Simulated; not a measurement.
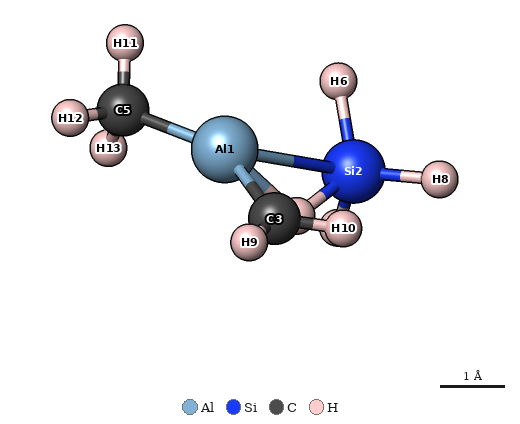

This is the input geometry for a relaxation of C$_{2}$H$_{9}$AlSi (started from a transition state, displaced along its imaginary mode). Style: ball-and-stick. Shown from a free direction.

All numbers below come from RKS PBE0-D4/def2-TZVP.

The input:
```yaml
crystal:
  periodic: [false, false, false]
  atoms:
    - {symbol: Al, position_ang: [-0.750939, -0.253539, -0.403126]}
    - {symbol: Si, position_ang: [1.204751, 0.321337, 1.563459]}
    - {symbol: C, position_ang: [-0.681335, -2.043214, -0.153595]}
    - {symbol: H, position_ang: [0.877405, -0.529633, 0.396994]}
    - {symbol: C, position_ang: [-0.830574, 1.289702, -1.603450]}
    - {symbol: H, position_ang: [0.485209, 1.614649, 1.862886]}
    - {symbol: H, position_ang: [2.573628, 0.664475, 1.143287]}
    - {symbol: H, position_ang: [1.144669, -0.573715, 2.733378]}
    - {symbol: H, position_ang: [-1.140082, -2.834849, -0.742181]}
    - {symbol: H, position_ang: [-0.294997, -2.379890, 0.819496]}
    - {symbol: H, position_ang: [-1.363355, 2.150334, -1.191072]}
    - {symbol: H, position_ang: [-1.381552, 0.954513, -2.489879]}
    - {symbol: H, position_ang: [0.157372, 1.619729, -1.935896]}
basis:
  gaussian: {orbitals: def2-TZVP}
hamiltonian: {xc: pbe0, dispersion: d4}
relax: {f_tol: 0.005, max_steps: 200}
```

Run as
```bash
dft run in.yaml --threads 4 --pin off --events-out ev --progress --plain --max-ram 9574MiB
```

Predict the outcome.

The atom that moves furthest after the best rigid fit is H4 (2.57 Å). By element the largest moves are H 2.57 Å, Al 1.31 Å, C 1.28 Å, Si 0.90 Å. Near-neighbour distances that change, for instance: Si2–H4 1.481 → 4.188 Å, Si2–C3 3.478 → 1.864 Å, Al1–Si2 2.832 → 3.186 Å, Al1–H4 1.835 → 1.592 Å. New bonds form, among them: Si2–C3 (3.48 → 1.86 Å). Bonds break, among them: Si2–H4 (1.48 → 4.19 Å). Bond angles that change, for instance: C3–Al1–H4 75.9° → 118.7°, C3–Al1–C5 150.1° → 120.9°, Al1–C3–H9 129.0° → 109.5°. After 67 accepted moves (75 points after the start) the energy has fallen by 285.7 kJ/mol. The largest force component goes from 1 to 0.0026 eV/Å. The line search rejected the trial steps at points 7, 52, 54, 55, 58, 63, 73, 74 of the run, counted from 0. The forces were under the threshold at step 42 (counted from 0), but the run went on from there. Cost: 7.7 min on 4 threads of Intel Xeon @ 2.50GHz, with other jobs on the host.

History of the run:

```
step  E − E(0), kJ/mol  largest force component, eV/Å      note
   0              0.00                         1.0321          
   1            -12.92                         0.6324          
   2            -18.41                         0.6082          
   3            -26.30                         0.2054          
   4            -29.55                         0.1530          
   5            -31.96                         0.2261          
   6            -32.84                         0.4362          
   7            -32.37                         0.7035  rejected
   8            -33.92                         0.1771          
   9            -35.15                         0.1425          
  10            -36.45                         0.1920          
  13            -37.95                         0.0737          
  17            -40.70                         0.3424          
  20            -95.05                         1.3038          
  24           -254.34                         0.6571          
  27           -281.66                         0.1562          
  31           -284.02                         0.0730          
  34           -284.76                         0.1114          
  37           -285.21                         0.1137          
  41           -285.50                         0.0220          
  44           -285.55                         0.0277          
  48           -285.58                         0.0103          
  51           -285.59                         0.0110          
  54           -285.54                         0.1389  rejected
  58           -285.61                         0.0663  rejected
  61           -285.63                         0.0279          
  65           -285.65                         0.0279          
  68           -285.67                         0.0076          
  72           -285.69                         0.0081          
  75           -285.69                         0.0026
```

Final geometry:

```xyz
13

Al    0.2907   -0.2678   -1.1969
Si    0.6128   -0.2130    1.9723
C    -0.0052   -1.1811    0.5046
H     1.5445   -0.6874   -2.0830
C    -0.8923    1.1686   -1.7810
H    -0.1003    1.0926    2.0648
H     2.0663    0.0864    1.8262
H     0.4275   -0.9255    3.2670
H    -1.0795   -1.3473    0.6493
H     0.4929   -2.1566    0.4997
H    -0.3743    2.1322   -1.7075
H    -1.8044    1.2435   -1.1839
H    -1.1785    1.0553   -2.8312
```

After the run, drawn alike:

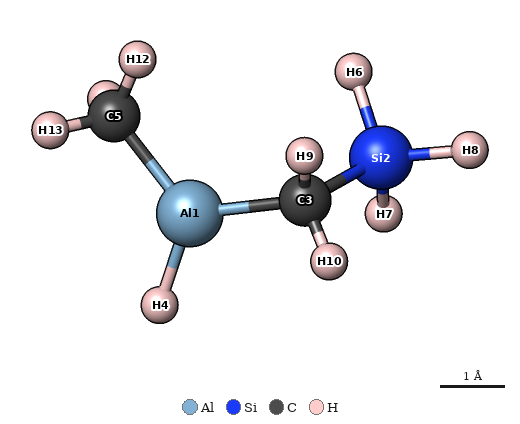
